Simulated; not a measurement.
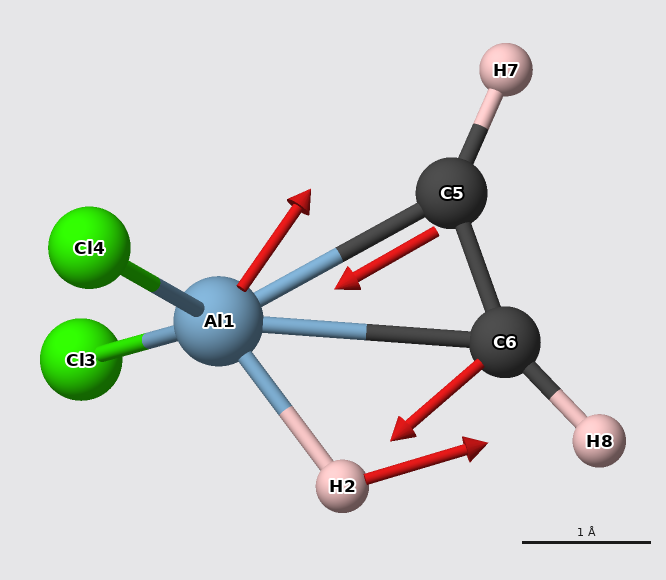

Arrows show the forces on the atoms, 1 Å of arrow for 1 eV/Å; forces under a tenth of the largest aren't drawn. Level of theory: PBE0-D4/def2-SVP.

> Along which bond is the force strongest?

Al1–C5, now 2.104 Å: the forces pull its atoms together, so a first step downhill shortens it.

List the force components in the frame of the picture (x right, y up, z towards the viewer), in eV/Å.

```tsv
atom	Fx	Fy	Fz
Al1	0.55	0.79	−0.20
H2	0.97	0.29	−0.09
Cl3	0.00	0.00	0.00
Cl4	0.00	0.00	0.00
C5	−0.80	−0.46	0.13
C6	−0.71	−0.62	0.17
H7	0.00	0.00	0.00
H8	0.00	0.00	0.00
```

Cost: the PBE0-D4/def2-SVP run behind this (8 atoms in its input) took 39 s on 4 threads of Arm Neoverse V2. The host was shared, so the time is rough. The program was a development build.
